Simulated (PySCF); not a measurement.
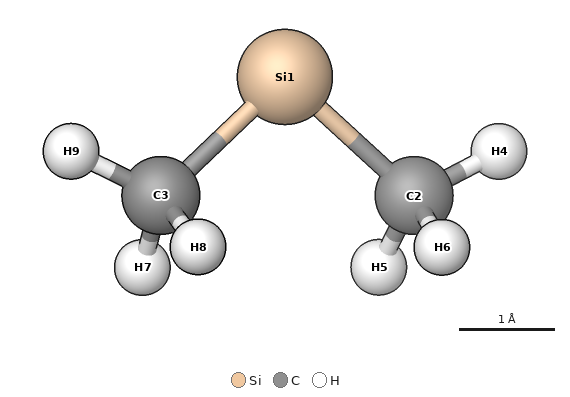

Figure 1. The structure as given in the input (ball-and-stick view, seen at a tilt; atoms are numbered from 1 in the order of the input).

**Two runs on C$_{2}$H$_{6}$Si**

System: C$_{2}$H$_{6}$Si.
Method of run A: RKS PBE-D4/def2-TZVPP, density fitting (PySCF 2.14.0).

The geometry comes from this level: PBE0-D4/def2-TZVP. Text and figures count atoms from 1; the logs count them from 0 in places.

Input file, run A:
```python
import json, numpy as np
from pyscf import gto, scf, dft, mp, cc
EV, BOHR = 27.211386245988, 0.529177210903
mol = gto.M(atom="""
Si 0.875315 -0.479365 -0.258981
C 0.311545 0.152941 1.439724
C -0.241988 0.626579 -1.322855
H 0.786634 -0.365709 2.273742
H -0.777148 0.074809 1.548124
H 0.551302 1.221957 1.519593
H -1.294264 0.522059 -1.031799
H 0.022694 1.677297 -1.142642
H -0.151237 0.431696 -2.392403
""", basis="def2-tzvpp", charge=0, spin=0, max_memory=7225, verbose=0)
def mean_field(mol, dm=None):
    mf = dft.RKS(mol, xc="pbe").density_fit()
    mf.conv_tol = 1e-9; mf.grids.level = 4
    mf.kernel(dm0=dm)
    if not mf.converged: mf = mf.newton().run(mf.mo_coeff, mf.mo_occ)
    assert mf.converged
    return mf
def d4(mol):
    from pyscf.dispersion.dftd4 import DFTD4Dispersion
    real = gto.M(atom=[(mol.atom_pure_symbol(i), mol.atom_coord(i)) for i in range(9)], unit='B', charge=mol.charge, spin=None, basis='def2-svp', verbose=0)
    r = DFTD4Dispersion(real, xc="pbe", atm=True).get_dispersion(grad=True); return r["energy"], r["gradient"]
def energy_and_gradient(mol, dm=None):
    mf = mean_field(mol, dm); e, g = d4(mol)
    return mf, (mf.e_tot + e) * EV, (mf.nuc_grad_method().kernel()[:9] + g) * EV / BOHR
out = {}
mf = mean_field(mol); e = d4(mol)[0]
out.update(energy=(mf.e_tot + e) * EV, converged=True, dispersion=e * EV)
out['s2'] = mf.spin_square()[0]; out['nelec'] = mol.nelec
print(f"Total energy {out['energy']:.6f} eV, <S^2> {out['s2']:.4f}")
json.dump(out, open("out.json", "w"), default=float)
```

Command:
```bash
OMP_NUM_THREADS=4 python run.py
```

Hardware: 4 threads of Oxide Virtual Turin-like, 27 GiB of memory available, shared host.

Output (run A):
```
Total energy -10042.155852 eV, <S^2> 0.0000
```

For run B the input was changed thus:
```diff
-    mf = dft.RKS(mol, xc="pbe").density_fit()
+    mf = dft.RKS(mol, xc="pbe0").density_fit()
-    r = DFTD4Dispersion(real, xc="pbe", atm=True).get_dispersion(grad=True); return r["energy"], r["gradient"]
+    r = DFTD4Dispersion(real, xc="pbe0", atm=True).get_dispersion(grad=True); return r["energy"], r["gradient"]
```

What does this change do to the results?

The total energies belong to different models, so their difference says nothing on which is more stable or more accurate. The functional changes from PBE to PBE0.

Output (run B):
```
Total energy -10043.292627 eV, <S^2> 0.0000
```

The two runs side by side:

```tsv
quantity	run A	run B
outcome	converged	converged
total energy (hartree)	−369.042421	−369.084196
basis functions	188	188
wall time (shared host)	9 s	7.1 s
```
